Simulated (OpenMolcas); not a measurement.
# One shape, several levels: O2F (SMILES [O]OF)

Aim: a comparison of 6 runs (UHF/STO-3G, UHF/def2-SVP, UTPSSh/6-31G, UPBE0/def2-SVP, UB3LYP/6-31G*, ROCCSD(T)/6-31+G*) of O2F. 

Program for the calculation: OpenMolcas 26.06.

10 further runs of the same task are left out: 3 that didn't finish, 7 set aside as unsound or not needed.

## Step 1: Starting point

The species is O2F (3 atoms), meant as a doublet with charge 0. As SMILES, `[O]OF`. The coordinates come from a GFN2-xTB relaxation.

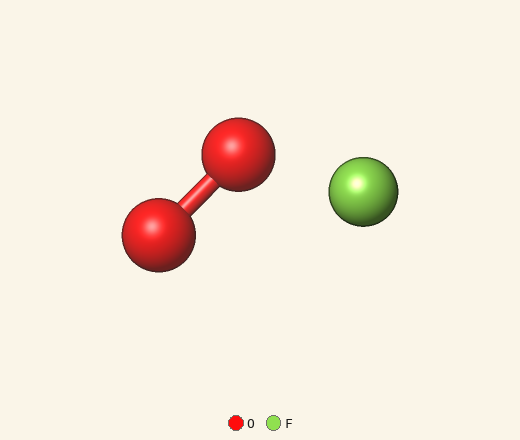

The structure, seen from a chosen angle (oxygen red, fluorine green).

## Step 2: Energy and gradient at UHF/STO-3G (run 1)

Contents of run.inp:

```
&GATEWAY
BasLib=$CurrDir
Coord
3
angstrom
O        0.949760      -0.292600       0.491570
O        0.124690       0.486900       0.122000
F       -1.074440      -0.194290      -0.613560
Basis=STO-3G
Group=NoSym
&SEWARD
&SCF
UHF
Spin=2
Thresholds=1e-10 1e-07 1e-07 1e-05
PrOrbitals=1 2
&ALASKA
```

The basis set STO-3G is read from a file made from the Basis Set Exchange's data (not shown).

Run with:

```
export MOLCAS_MEM=1860
pymolcas run.inp > run.log
```

Log:

```text
--- Start Module: gateway ---
[...]
--- Stop Module: gateway /rc=_RC_ALL_IS_WELL_ ---
[...]
      Basis functions           15
[...]
--- Start Module: scf ---
[...]
       Convergence after  41 Iterations
[...]
::    Total SCF energy                               -245.5776595974
[...]
      Total spin, S                                     0.7585575617
[...]
      Total electronic charge=   25.000000
      Total            charge=   -0.000000
[...]
      Dipole Moment (debye):
      Origin of the operator (angstrom)=   -0.0633   -0.0114   -0.0361
                   X=  2.9342E-02               Y= -4.4708E-02               Z=  1.1285E-02           Total=  5.4654E-02
      Quadrupole Moment (debye*angstrom):
[...]
--- Stop Module: scf /rc=_RC_ALL_IS_WELL_ ---
--- Start Module: alaska ---
[...]
 *              Molecular gradients               *
 **************************************************
  Irreducible representation: a
 ------------------------------------------------------------------------------------------
                              X                       Y                       Z
 ------------------------------------------------------------------------------------------
  O1               -1.48707047123718E-01    1.52357708391652E-01   -6.53119233751829E-02
  O2                1.32518982094768E-01   -1.69716766202443E-01    5.44890379844357E-02
  F3                1.61880650289596E-02    1.73590578107934E-02    1.08228853907493E-02
 ------------------------------------------------------------------------------------------
--- Stop Module: alaska /rc=_RC_ALL_IS_WELL_ ---
[...]
```

Run time: 2 s. Hardware: 1 thread of Intel Xeon 6975P-C (Granite Rapids), shared host; peak memory 0.37 GiB.

## Step 3: Energy and gradient at UHF/def2-SVP (run 2)

Contents of mol.input:

```
* FO2 Hartree-Fock
>>> EXPORT MOLCAS_PRINT=2

&gateway
 baslib=$CurrDir
 coord
 3
 angstrom
 O        0.949760      -0.292600       0.491570
 O        0.124690       0.486900       0.122000
 F       -1.074440      -0.194290      -0.613560
 basis=def2-SVP
 group=NoSym

&seward

&scf
 uhf
 spin=2
 thresholds=1e-10 1e-07 1e-07 1e-05
 prorbitals=1 1

&alaska
```

The basis set def2-SVP is read from a file made from the Basis Set Exchange's data (not shown).

Run with:

```
export MOLCAS_MEM=1860
pymolcas mol.input > mol.log
```

Log:

```text
--- Start Module: gateway ---
[...]
--- Stop Module: gateway /rc=_RC_ALL_IS_WELL_ ---
[...]
      Basis functions           42
[...]
--- Start Module: scf ---
[...]
       Convergence after  42 Iterations
[...]
::    Total SCF energy                               -248.7150989555
[...]
      Total spin, S                                     0.7895876782
[...]
      Total electronic charge=   25.000000
      Total            charge=   -0.000000
[...]
      Dipole Moment (debye):
      Origin of the operator (angstrom)=   -0.0633   -0.0114   -0.0361
                   X=  3.8618E-01               Y=  1.7460E-01               Z=  2.3199E-01           Total=  4.8315E-01
      Quadrupole Moment (debye*angstrom):
[...]
--- Stop Module: scf /rc=_RC_ALL_IS_WELL_ ---
[...]
--- Start Module: alaska ---
[...]
 *              Molecular gradients               *
 **************************************************
  Irreducible representation: a
 ------------------------------------------------------------------------------------------
                              X                       Y                       Z
 ------------------------------------------------------------------------------------------
  O1                2.36116970535445E-02   -1.77468763592046E-02    1.10751690483557E-02
  O2               -9.04560761969684E-02   -2.33634808850915E-02   -5.24215372228320E-02
  F3                6.68443791434106E-02    4.11103572443068E-02    4.13463681744846E-02
 ------------------------------------------------------------------------------------------
--- Stop Module: alaska /rc=_RC_ALL_IS_WELL_ ---
[...]
```

Wall time 3.3 s (1 thread of Intel Xeon 6975P-C (Granite Rapids), shared host); peak memory 0.38 GiB.

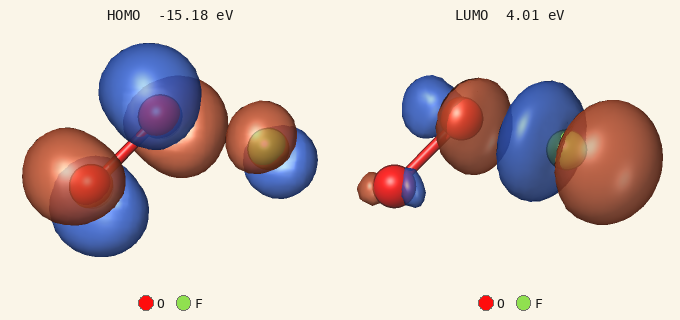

Frontier orbitals of this run (spin up), surfaces at ±0.2 Å^-3/2.

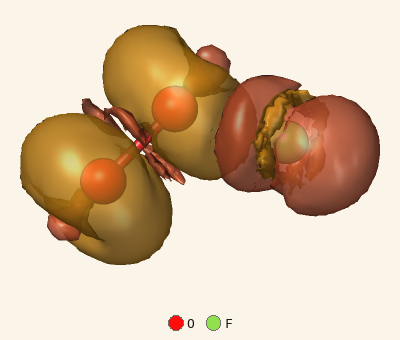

Spin density, surfaces at ±0.03 e/Å³.

Runs 3 to 5 aren't shown in full; the table further down has their settings and results.

## Step 4: A single-point energy at ROCCSD(T)/6-31+G(d) (spherical functions) (run 6)

Contents of run.inp:

```
&gateway
 baslib
 $CurrDir
 coord
 3
 angstrom
 O        0.949760      -0.292600       0.491570
 O        0.124690       0.486900       0.122000
 F       -1.074440      -0.194290      -0.613560
 basis
 6-31pGs
 group
 NoSym

&seward

&scf
 uhf
 spin
 2
 thresholds
 1e-10 1e-07 1e-07 1e-05
 prorbitals
 1 1

&rasscf
 fileorb
 $Project.UnaOrb
 spin
 2
 nactel
 1 0 0
 inactive
 12
 ras2
 1
 outorbitals
 Canonical
 orblisting
 NoCore

&motra
 jobiph
 frozen
 3

&ccsdt
 cct
 triples
 3
 iterations
 80
 accuracy
 1e-08
 extrapolation
 5 4
```

The basis set 6-31+G* is read from a file made from the Basis Set Exchange's data (not shown).

Run with:

```
export MOLCAS_MEM=1860
pymolcas run.inp > run.log
```

Log:

```text
--- Start Module: gateway ---
[...]
--- Stop Module: gateway /rc=_RC_ALL_IS_WELL_ ---
[...]
      Basis functions           54
[...]
       Convergence after  50 Iterations
[...]
::    Total SCF energy                               -248.9291469520
[...]
      Total spin, S                                     0.7892087257
[...]
      Number of active orbitals                  1
[...]
      Spin quantum number                      0.5
[...]
      Active orbitals                            1
[...]
      Number of CSFs                             1
[...]
      Number of root(s) required                 1
[...]
      Convergence after 13 iterations
[...]
      printout of CI-coefficients larger than  0.05 for root  1
      energy=    -248.888912
      conf/sym  1     Coeff  Weight
             1  u   1.00000 1.00000
      Natural orbitals and occupation numbers for root  1
      sym 1:   1.000000
      ************************************************************************************************************************
      *                                                    Final results                                                     *
[...]
::    RASSCF root number  1 Total energy:   -248.88891162
[...]
      Total electronic charge=   25.000000
      Total            charge=   -0.000000
[...]
      Dipole Moment (debye):
      Origin of the operator (angstrom)=   -0.0633   -0.0114   -0.0361
                   X=  1.4517E+00               Y=  4.2282E-01               Z=  8.4651E-01           Total=  1.7328E+00
      Quadrupole Moment (debye*angstrom):
[...]
--- Start Module: motra ---
[...]
--- Start Module: ccsdt ---
[...]
      Convergence after                    28  Iterations
      Total energy (diff) :    -249.45706847       0.00000001
[...]
 METHOD                       : CCSD+T(CCSD)+<T3(1)WT1>+<T3(1)UT2> = CCSD(T)
[...]
       CCSD     =      -249.4570684723173
[...]
```

It took 15 s on 1 thread of Intel Xeon 6975P-C (Granite Rapids), shared host; peak memory 0.39 GiB.

## Step 5: The series

```
run                                    level  integration grid  Cartesian functions  energy (Eh)  dipole moment (D)  HOMO energy (eV)  LUMO energy (eV)  wall time
  1                               UHF/STO-3G                 –                   no  -245.577660               0.05            -10.20              7.82        2 s
  2                             UHF/def2-SVP                 –                   no  -248.715099               0.48            -15.18              2.77      3.3 s
  3                             UTPSSh/6-31G         UltraFine                   no  -249.994903               1.16             -8.40             -4.89       14 s
  4                           UPBE0/def2-SVP         UltraFine                   no  -249.612323               1.30             -9.48             -3.95       12 s
  5      UB3LYP/6-31G* (Cartesian functions)         UltraFine                  yes  -250.054184               1.18             -8.84             -4.15       15 s
  6  ROCCSD(T)/6-31+G* (spherical functions)                 –                   no  -249.481752                  –                 –                 –       15 s
```

## Step 6: What came out

| quantity | value |
| --- | --- |
| run 6: total energy | -249.48175 Eh |
| run 6: (T) correction | -24.68 mEh |

What this shows: Over runs 1, 2, 3, 4, 5 the dipole moment (its size) runs from 0.05 D (UHF/STO-3G) to 1.30 D (UPBE0/def2-SVP). The two ends differ in method and basis. Totals of different functionals can't be ranked against each other. In run 1 the basis is minimal, so the values are rough. Spin contamination of the reference: run 2 ⟨S²⟩ = 1.41, run 1 ⟨S²⟩ = 1.33. Where it is this large, the reference is a mixture of spin states, and values that rest on it are in doubt. All runs together took 61 s, the longest 15 s.
